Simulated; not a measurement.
## Geometry relaxation, with input and output: SiH2F

The run: geometry relaxation of SiH2F, multiplicity 2. Method and program: r2SCAN/def2-SVP, UKS.

Figures and captions count atoms from 1; the log counts them from 0 in places.

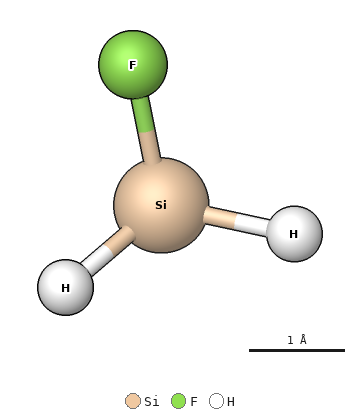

Figure 1. The structure as given in the input (ball-and-stick view, seen on its broad side). Bond lengths as drawn: F–Si 1.61 Å and H–Si 1.48 Å.

Key numbers:

```json
{"quantity": "outcome", "value": "converged"}
{"quantity": "total energy", "value": "−390.284067 hartree"}
{"quantity": "basis functions", "value": "42"}
{"quantity": "largest force", "value": "0.002 eV/Å"}
{"quantity": "⟨S²⟩", "value": "0.752"}
{"quantity": "SCF solution under orbital rotations", "value": "stable"}
{"quantity": "dipole moment", "value": "1.33 D"}
{"quantity": "hardware", "value": "1 thread of Arm Neoverse V1, 24 GiB of memory available, shared host"}
{"quantity": "wall time", "value": "15 s"}
{"quantity": "peak memory", "value": "0.13 GiB"}
```

The input:
```yaml
crystal:
  periodic: [false, false, false]
  atoms:
    - symbol: Si
      position_ang: [1.025800, -0.740400, 0.610900]
    - symbol: F
      position_ang: [1.444900, -1.904300, -0.413400]
    - symbol: H
      position_ang: [1.028500, -1.356200, 1.956800]
    - symbol: H
      position_ang: [2.036700, 0.324700, 0.419600]
basis:
  gaussian:
    orbitals: def2-SVP
magnetization:
  spin_polarized: true
  initial_magnetization: 1
hamiltonian:
  xc: r2scan
relax: {}
```

Command:
```bash
dft run job.yaml --threads 1 --pin off --max-ram 3480MiB --events-out events.jsonl --progress --plain --runs-dir runs
```

The program's output:
```
The last accepted step is kept in runs//last_step.txt (removed where the run ends without a failure and the disk answers)
Functional definition: r2SCAN
  name "r2SCAN"
  parameter k0 = 0.174
  parameter k1 = 0.065
  parameter a1 = 4.9479
  exchange = r2scan_x(k0 = k0, k1 = k1, a1 = a1)
  correlation = r2scan_c
460 factors; their error is unknown
mean field evaluation 1: about -10618.8263 eV, gradient 2.0e1 eV
mean field evaluation 2: about -10615.3883 eV, gradient 3.9e1 eV
mean field evaluation 4: about -10620.1749 eV, gradient 4.4e-1 eV
mean field evaluation 8: about -10620.1381 eV, gradient 5.1e-2 eV
mean field -10620.13806604 eV, -390.2828753388 hartree, gradient 2.9e-5 eV, S^2 0.752042; 0 other end points of the search recorded, 0 dependent functions left out
the calculation of the forces begins
reference -10620.13807421 eV, -390.2828756391 hartree; 13, 12 occupied and 29, 30 virtual orbitals, 460 factors
relax step   1: F+E_penalty+E_count = -10620.13806604 eV  Δ(F+E_penalty+E_count) = +0.000e0 eV  max|allowed force component| = 7.158e-1 eV/Å  Δτ_max = 0.0000 Å  (26 SCF iters, accepted)
these checks for a lower state are left out or cut short: starts, cluster_reference, orbital_swaps, neighbouring_geometries, increment
460 factors; their error is unknown
mean field evaluation 16: about -10620.2003 eV, gradient 1.1e0 eV
mean field -10620.16678803 eV, -390.2839308525 hartree, gradient 1.7e-5 eV, S^2 0.752071; 0 other end points of the search recorded, 0 dependent functions left out
the calculation of the forces begins
reference -10620.16679621 eV, -390.2839311532 hartree; 13, 12 occupied and 29, 30 virtual orbitals, 460 factors
relax step   2: F+E_penalty+E_count = -10620.16678803 eV  Δ(F+E_penalty+E_count) = -2.872e-2 eV  max|allowed force component| = 3.407e-1 eV/Å  Δτ_max = 0.0421 Å  (30 SCF iters, accepted)
these checks for a lower state are left out or cut short: starts, cluster_reference, orbital_swaps, neighbouring_geometries, increment
460 factors; their error is unknown
mean field -10620.17020600 eV, -390.2840564605 hartree, gradient 1.7e-5 eV, S^2 0.752075; 0 other end points of the search recorded, 0 dependent functions left out
the calculation of the forces begins
reference -10620.17021418 eV, -390.2840567612 hartree; 13, 12 occupied and 29, 30 virtual orbitals, 460 factors
relax step   3: F+E_penalty+E_count = -10620.17020600 eV  Δ(F+E_penalty+E_count) = -3.418e-3 eV  max|allowed force component| = 8.566e-2 eV/Å  Δτ_max = 0.0143 Å  (31 SCF iters, accepted)
these checks for a lower state are left out or cut short: starts, cluster_reference, orbital_swaps, neighbouring_geometries, increment
460 factors; their error is unknown
mean field evaluation 32: about -10620.1704 eV, gradient 5.5e-2 eV
mean field -10620.17041053 eV, -390.2840639768 hartree, gradient 1.7e-5 eV, S^2 0.752083; 0 other end points of the search recorded, 0 dependent functions left out
the calculation of the forces begins
reference -10620.17041870 eV, -390.2840642771 hartree; 13, 12 occupied and 29, 30 virtual orbitals, 460 factors
relax step   4: F+E_penalty+E_count = -10620.17041053 eV  Δ(F+E_penalty+E_count) = -2.045e-4 eV  max|allowed force component| = 2.028e-2 eV/Å  Δτ_max = 0.0054 Å  (31 SCF iters, accepted)
these checks for a lower state are left out or cut short: starts, cluster_reference, orbital_swaps, neighbouring_geometries, increment
460 factors; their error is unknown
mean field -10620.17042155 eV, -390.2840643817 hartree, gradient 1.2e-5 eV, S^2 0.752076; 0 other end points of the search recorded, 0 dependent functions left out
the calculation of the forces begins
reference -10620.17042972 eV, -390.2840646820 hartree; 13, 12 occupied and 29, 30 virtual orbitals, 460 factors
relax step   5: F+E_penalty+E_count = -10620.17042155 eV  Δ(F+E_penalty+E_count) = -1.102e-5 eV  max|allowed force component| = 3.043e-2 eV/Å  Δτ_max = 0.0048 Å  (25 SCF iters, accepted)
these checks for a lower state are left out or cut short: starts, cluster_reference, orbital_swaps, neighbouring_geometries, increment
460 factors; their error is unknown
mean field -10620.17047120 eV, -390.2840662067 hartree, gradient 9.3e-6 eV, S^2 0.752079; 0 other end points of the search recorded, 0 dependent functions left out
the calculation of the forces begins
reference -10620.17047938 eV, -390.2840665070 hartree; 13, 12 occupied and 29, 30 virtual orbitals, 460 factors
relax step   6: F+E_penalty+E_count = -10620.17047120 eV  Δ(F+E_penalty+E_count) = -4.966e-5 eV  max|allowed force component| = 1.391e-3 eV/Å  Δτ_max = 0.0023 Å  (24 SCF iters, accepted)
460 factors; their error is unknown
mean field evaluation 64: about -10620.1705 eV, gradient 2.0e-5 eV
```

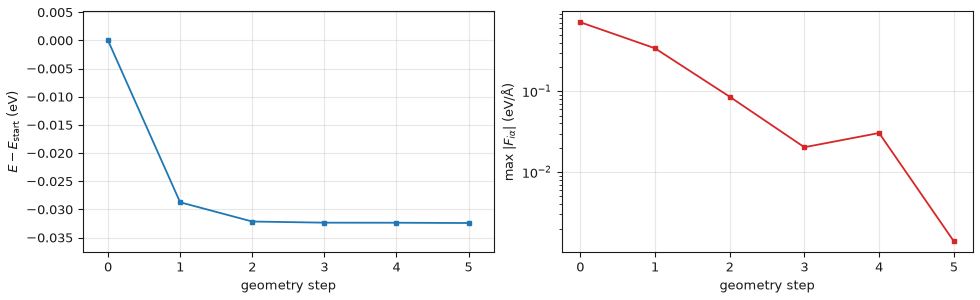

Figure 2. Progress of the relaxation, step by step (the first geometry is step 0 here and step 1 in the log).

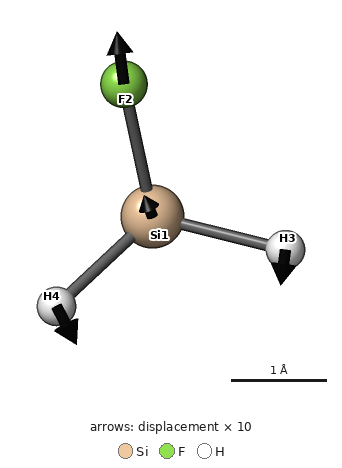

Figure 3. The starting structure with the displacements as black arrows, magnified 10 times (ball-and-stick view, seen on its broad side). The two geometries are laid on each other by the best rigid fit. The atom that moves furthest after the best rigid fit is F2 (0.057 Å). By element the largest moves are F 0.057 Å, H 0.047 Å, Si 0.026 Å. Among the contacts that change: Si1–F2 1.606 → 1.631 Å, Si1–H3 1.480 → 1.497 Å. Among the angles that change: H3–Si1–H4 114.5° → 110.9°, F2–Si1–H4 105.1° → 108.3°, F2–Si1–H3 106.1° → 108.3°. After 5 geometry steps the energy has fallen by 0.032 eV. Largest force component: 0.72 eV/Å at the start, 0.0014 eV/Å at the end. (Atoms are counted from 1 in the order of the input.)

```
mean field -10620.17047120 eV, -390.2840662067 hartree, gradient 9.3e-6 eV, S^2 0.752079; 1 other end points of the search recorded, 0 dependent functions left out
the calculation of the forces begins
reference -10620.17047938 eV, -390.2840665070 hartree; 13, 12 occupied and 29, 30 virtual orbitals, 460 factors
Total energy: -10620.17047938 eV, -390.2840665070 hartree
Atom 0 at     1.030207    -0.755792     0.590670 Å, force     0.001145     0.000388     0.001149 eV/Å
Atom 1 at     1.432522    -1.942752    -0.453337 Å, force    -0.000070    -0.000100    -0.000227 eV/Å
Atom 2 at     1.038127    -1.324015     1.975707 Å, force     0.000104     0.000948    -0.001391 eV/Å
Atom 3 at     2.035044     0.346358     0.460859 Å, force    -0.001178    -0.001236     0.000470 eV/Å
Dipole moment:    -0.077929     0.203144     0.172699 e Å
```

Trajectory as extended XYZ (Å, eV, eV/Å), 6 frames, from step=1 to step=6:
```
4
Properties=species:S:1:pos:R:3:forces:R:3 step=1 energy=-10620.13807
Si    1.0258   -0.7404    0.6109   -0.2739   0.3617   0.1339
F     1.4449   -1.9043   -0.4134    0.1074  -0.7158  -0.6660
H     1.0285   -1.3562    1.9568    0.0205   0.0396   0.3661
H     2.0367    0.3247    0.4196    0.1461   0.3145   0.1659
4
Properties=species:S:1:pos:R:3:forces:R:3 step=2 energy=-10620.16679
Si    1.0323   -0.7562    0.5931   -0.1411   0.2878   0.1955
F     1.4335   -1.9320   -0.4430    0.0966  -0.3407  -0.3008
H     1.0353   -1.3305    1.9717    0.0136   0.0038   0.0706
H     2.0348    0.3425    0.4521    0.0309   0.0491   0.0347
4
Properties=species:S:1:pos:R:3:forces:R:3 step=3 energy=-10620.17021
Si    1.0287   -0.7573    0.5879   -0.0063   0.0805   0.0857
F     1.4322   -1.9424   -0.4528    0.0244  -0.0739  -0.0667
H     1.0404   -1.3212    1.9747   -0.0132  -0.0098  -0.0029
H     2.0346    0.3447    0.4642   -0.0048   0.0032  -0.0161
4
Properties=species:S:1:pos:R:3:forces:R:3 step=4 energy=-10620.17041
Si    1.0325   -0.7564    0.5914   -0.0203   0.0050  -0.0062
F     1.4318   -1.9432   -0.4542    0.0061   0.0054   0.0094
H     1.0367   -1.3246    1.9767    0.0113   0.0023  -0.0084
H     2.0349    0.3480    0.4599    0.0029  -0.0127   0.0051
4
Properties=species:S:1:pos:R:3:forces:R:3 step=5 energy=-10620.17042
Si    1.0281   -0.7549    0.5903    0.0304  -0.0159   0.0007
F     1.4333   -1.9425   -0.4525   -0.0108   0.0081   0.0020
H     1.0390   -1.3243    1.9752   -0.0085   0.0058  -0.0028
H     2.0355    0.3454    0.4609   -0.0111   0.0021   0.0001
4
Properties=species:S:1:pos:R:3:forces:R:3 step=6 energy=-10620.17047
Si    1.0302   -0.7558    0.5907    0.0011   0.0004   0.0011
F     1.4325   -1.9428   -0.4533   -0.0001  -0.0001  -0.0002
H     1.0381   -1.3240    1.9757    0.0001   0.0009  -0.0014
H     2.0350    0.3464    0.4609   -0.0012  -0.0012   0.0005
```

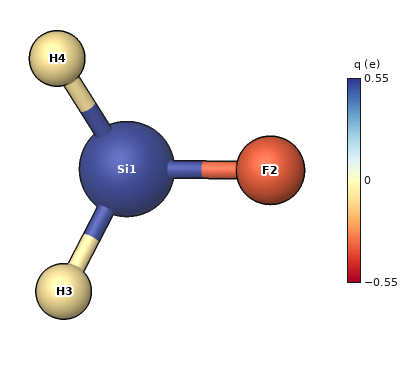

Figure 4. Mulliken charges, as the colour of each atom (ball-and-stick view, seen at a tilt; atoms are numbered from 1 in the order of the input). By element: Si +0.52, F −0.35 and H −0.09 e.
